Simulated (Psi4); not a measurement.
BSiH4O2F: single-point calculation

The run: single-point calculation of BSiH4O2F. Method and program: wB97X-D/def2-SVP, RKS (Psi4 1.11).

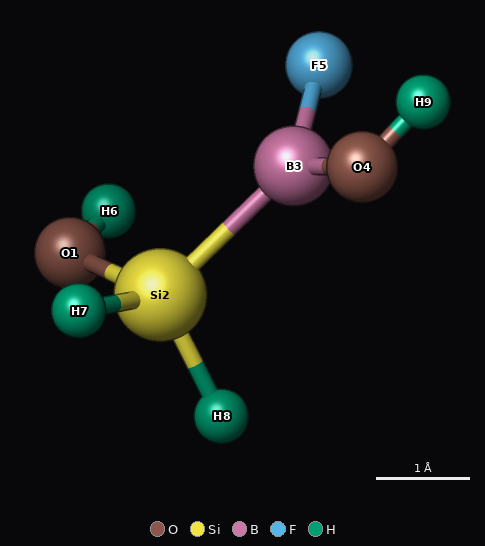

**Figure 1.** The structure (ball-and-stick view, seen at a tilt; atoms are numbered from 1 in the order of the input).

## The input (input.dat)
```
memory 1600 mb

molecule {
  0 1
  O
  Si 1 1.653412
  B 2 2.035192 1 110.93747
  O 3 1.346818 2 121.61168 1 166.63083
  F 3 1.5437 4 118.66065 2 -179.0461
  H 1 0.957851 2 117.06518 3 36.64061
  H 2 1.483959 1 106.41348 6 158.16817
  H 2 1.492721 7 107.80384 1 -119.6527
  H 4 0.964708 3 113.70778 5 -0.09295
  symmetry c1
}

set globals {
  reference rks
}

result, w = energy("wb97x-d/def2-SVP", return_wfn=True)
```

Command:
```bash
psi4 input.dat output.dat -n 1
```

## Log
```
Psi4 1.11 release

   => Loading Basis Set <=

    Name: DEF2-SVP
    Role: ORBITAL
    Keyword: BASIS

   => WB97X-D: Empirical Dispersion <=

    Chai and Head-Gordon Dispersion Correction

        s6 =       1.000000

         ---------------------------------------------------------
                                   SCF
                              RKS Reference
                        1 Threads,   1525 MiB Core
         ---------------------------------------------------------

  ==> Geometry <==

    Molecular point group: c1
    Full point group: C1

    Geometry (in Angstrom), charge = 0, multiplicity = 1:

       Center              X                  Y                   Z               Mass
    ------------   -----------------  -----------------  -----------------  -----------------
         O            0.024791201400     1.237636953092    -1.770365016153    15.994914619570
         SI           0.024791201400     1.237636953092    -0.116953016153    27.976926534650
         B            0.024791201400    -0.663173307284     0.610320543735    11.009305360000
         O            0.290000373445    -0.923744057664     1.904803337840    15.994914619570
         F           -0.307090436375    -1.842126747554    -0.329324630884    18.998403162730
         H           -0.484247749683     0.553229398380    -2.206190879927     1.007825032230
         H            1.238152924377     1.981989024671     0.302365045028     1.007825032230
         H           -1.163601614156     1.957599259700     0.428567631337     1.007825032230
         H            0.243643834771    -1.860837117408     2.129234160069     1.007825032230

  Running in c1 symmetry.

  Rotational constants: A =      0.20327  B =      0.07889  C =      0.05835 [cm^-1]
  Rotational constants: A =   6093.81717  B =   2365.07652  C =   1749.17725 [MHz]
  Nuclear repulsion =  210.186751117511648

  Charge       = 0
  Multiplicity = 1
  Electrons    = 48
  Nalpha       = 24
  Nbeta        = 24

  ==> Algorithm <==

  SCF Algorithm Type is DF.
  DIIS enabled.
  MOM disabled.
  Fractional occupation disabled.
  Guess Type is SAD.
  Energy threshold   = 1.00e-06
  Density threshold  = 1.00e-06
  Integral threshold = 1.00e-12

  ==> Primary Basis <==

  Basis Set: DEF2-SVP
    Blend: DEF2-SVP
    Number of shells: 44
    Number of basis functions: 94
    Number of Cartesian functions: 99
    Spherical Harmonics?: true
    Max angular momentum: 2

  ==> DFT Potential <==

   => LibXC <=

    Version 7.1.2

   => Composite Functional: WB97X-D <=

    wB97X-D Hyb-GGA Exchange-Correlation Functional

    Deriv               =              1
    GGA                 =           TRUE
    Meta                =          FALSE

    Exchange Hybrid     =           TRUE
    MP2 Hybrid          =          FALSE

   => Exchange-Correlation Functionals <=

    1.0000   wB97X-D range-separated functional

   => Exact (HF) Exchange <=

    0.7780            HF,LR [omega = 0.2000]
    0.2220               HF

   => LibXC Density Thresholds  <==

    XC_HYB_GGA_XC_WB97X_D:  1.00E-14

   => Molecular Quadrature <=

    Radial Scheme          =       TREUTLER
    Pruning Scheme         =           NONE
    Nuclear Scheme         =       TREUTLER

    Blocking Scheme        =         OCTREE
    BS radius alpha        =              1
    Pruning alpha          =              1
    Radial Points          =             75
    Spherical Points       =            302
    Total Points           =         194404
    Total Blocks           =           1513
    Max Points             =            256
    Max Functions          =             92
    Weights Tolerance      =       1.00E-15

   => Loading Basis Set <=

    Name: (DEF2-SVP AUX)
    Role: JKFIT
    Keyword: DF_BASIS_SCF

  ==> Integral Setup <==

  DFHelper Memory: AOs need 0.098 GiB; user supplied 0.738 GiB.
  SCF_SUBTYPE=INCORE selected. In-core MEM_DF algorithm will be used.
  Using in-core AOs.

  ==> MemDFJK: Density-Fitted J/K Matrices <==

    J tasked:                   Yes
    K tasked:                   Yes
    wK tasked:                  Yes
    Omega:                2.000E-01
    Memory [MiB]:               755
    Algorithm:                 Core
    Schwarz Cutoff:           1E-12
    Mask sparsity (%):       5.3418
    Fitting Condition:        1E-10

   => Auxiliary Basis Set <=

  Basis Set: (DEF2-SVP AUX)
    Blend: DEF2-UNIVERSAL-JKFIT
    Number of shells: 162
    Number of basis functions: 506
    Number of Cartesian functions: 603
    Spherical Harmonics?: true
    Max angular momentum: 4

  Cached 100.0% of DFT collocation blocks in 0.380 [GiB].

  Minimum eigenvalue in the overlap matrix is 4.6004452814E-03.
  Reciprocal condition number of the overlap matrix is 1.0130879025E-03.
    Using symmetric orthogonalization.

  ==> Pre-Iterations <==

  SCF Guess: Superposition of Atomic Densities via on-the-fly atomic UHF (no occupation information).

   -------------------------
    Irrep   Nso     Nmo
   -------------------------
     A         94      94
   -------------------------
    Total      94      94
   -------------------------

  ==> Iterations <==

                           Total Energy        Delta E     RMS |[F,P]|

   @DF-RKS iter SAD:  -565.64627243445409   -5.65646e+02   0.00000e+00
   @DF-RKS iter   1:  -566.53349031775895   -8.87218e-01   8.47105e-03 DIIS/ADIIS
   @DF-RKS iter   2:  -566.47314019460487    6.03501e-02   9.78585e-03 DIIS/ADIIS
   @DF-RKS iter   3:  -566.77042535490421   -2.97285e-01   4.59038e-04 DIIS/ADIIS
   @DF-RKS iter   4:  -566.77145101392955   -1.02566e-03   1.42627e-04 DIIS/ADIIS
   @DF-RKS iter   5:  -566.77155720144253   -1.06188e-04   6.97034e-05 DIIS
   @DF-RKS iter   6:  -566.77157516427826   -1.79628e-05   1.90256e-05 DIIS
   @DF-RKS iter   7:  -566.77157743350267   -2.26922e-06   4.27907e-06 DIIS
   @DF-RKS iter   8:  -566.77157756358747   -1.30085e-07   2.92951e-06 DIIS
   @DF-RKS iter   9:  -566.77157759608292   -3.24954e-08   4.39916e-07 DIIS
  Energy and wave function converged.

  ==> Post-Iterations <==

   Electrons on quadrature grid:
      Ntotal   =   47.9999899603 ; deviation = -1.004e-05

    Orbital Energies [Eh]
    ---------------------

    Doubly Occupied:

       1A    -66.279002     2A    -24.789546     3A    -19.314270
       4A    -19.253162     5A     -6.956974     6A     -5.411357
       7A     -3.760625     8A     -3.758360     9A     -3.758164
      10A     -1.224400    11A     -1.152478    12A     -1.086704
      13A     -0.698603    14A     -0.652636    15A     -0.586685
      16A     -0.560837    17A     -0.517826    18A     -0.512584
      19A     -0.473317    20A     -0.466082    21A     -0.461812
      22A     -0.453252    23A     -0.396594    24A     -0.373044

    Virtual:

      25A      0.039890    26A      0.080927    27A      0.125578
      28A      0.155426    29A      0.185995    30A      0.194149
      31A      0.212851    32A      0.240361    33A      0.275230
      34A      0.337632    35A      0.371743    36A      0.418925
      37A      0.436360    38A      0.443796    39A      0.489508
      40A      0.534693    41A      0.545803    42A      0.587208
      43A      0.602037    44A      0.624345    45A      0.670471
      46A      0.689004    47A      0.745580    48A      0.873029
      49A      0.950692    50A      0.958743    51A      1.014045
      52A      1.040209    53A      1.099499    54A      1.111370
      55A      1.145970    56A      1.172576    57A      1.199438
      58A      1.244097    59A      1.269054    60A      1.335175
      61A      1.365009    62A      1.405107    63A      1.452582
      64A      1.475251    65A      1.530623    66A      1.546857
      67A      1.558772    68A      1.587643    69A      1.681031
      70A      1.714727    71A      1.730105    72A      1.740125
      73A      1.777983    74A      1.870080    75A      1.878560
      76A      2.145552    77A      2.260121    78A      2.278941
      79A      2.342135    80A      2.807987    81A      2.909514
      82A      2.972501    83A      3.011169    84A      3.050378
      85A      3.060627    86A      3.192808    87A      3.195886
      88A      3.235830    89A      3.298815    90A      3.310086
      91A      3.454078    92A      3.627601    93A      3.767446
      94A      3.784075

    Final Occupation by Irrep:
              A
    DOCC [    24 ]
    NA   [    24 ]
    NB   [    24 ]

  @DF-RKS Final Energy:  -566.77157759608292

   => Energetics <=

    Nuclear Repulsion Energy =            210.1867511175116476
    One-Electron Energy =               -1201.8624976328280809
    Two-Electron Energy =                 463.3065148404861020
    DFT Exchange-Correlation Energy =     -38.3995404943265797
    Empirical Dispersion Energy =          -0.0028054269259986
    VV10 Nonlocal Energy =                  0.0000000000000000
    Total Energy =                       -566.7715775960829205

Computation Completed

Properties will be evaluated at   0.000000,   0.000000,   0.000000 [a0]

Properties computed using the SCF density matrix

 Multipole Moments:

 ------------------------------------------------------------------------------------
     Multipole            Electronic (a.u.)      Nuclear  (a.u.)        Total (a.u.)
 ------------------------------------------------------------------------------------

 L = 1.  Multiply by 2.5417464519 to convert [e a0] to [Debye]
 Dipole X            :         -0.2963523            0.1124366           -0.1839157
 Dipole Y            :         -5.4637786            4.8661087           -0.5976700
 Dipole Z            :          0.2440988            0.3398131            0.5839119
 Magnitude           :                                                    0.8555627

 ------------------------------------------------------------------------------------

	total time  =          5 seconds =       0.08 minutes

    Psi4 run time: 0:00:04.72
```

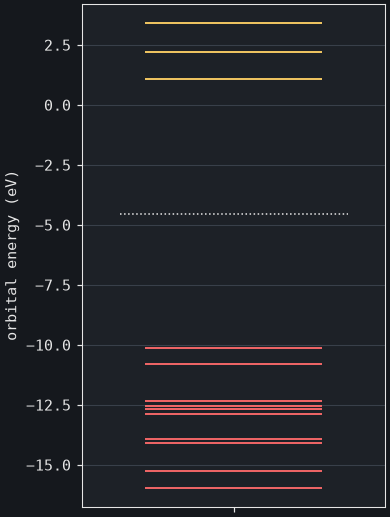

**Figure 2.** Orbital energies near the frontier; the dotted line parts filled from empty levels, and levels within 0.02 eV of each other stand side by side. Highest filled −10.15 eV, lowest empty 1.09 eV, 11.24 eV apart.

## Summary

| quantity | value |
| --- | --- |
| outcome | converged |
| total energy | −566.771578 hartree |
| dispersion energy | −0.002805 hartree |
| basis functions | 94 |
| HOMO | −10.15 eV |
| LUMO | 1.09 eV |
| dipole moment | 2.17 D |
| hardware | 1 thread of Intel Xeon (Granite Rapids), 64 GiB of memory available, shared host |
| wall time | 5.7 s |
| peak memory | 0.71 GiB |
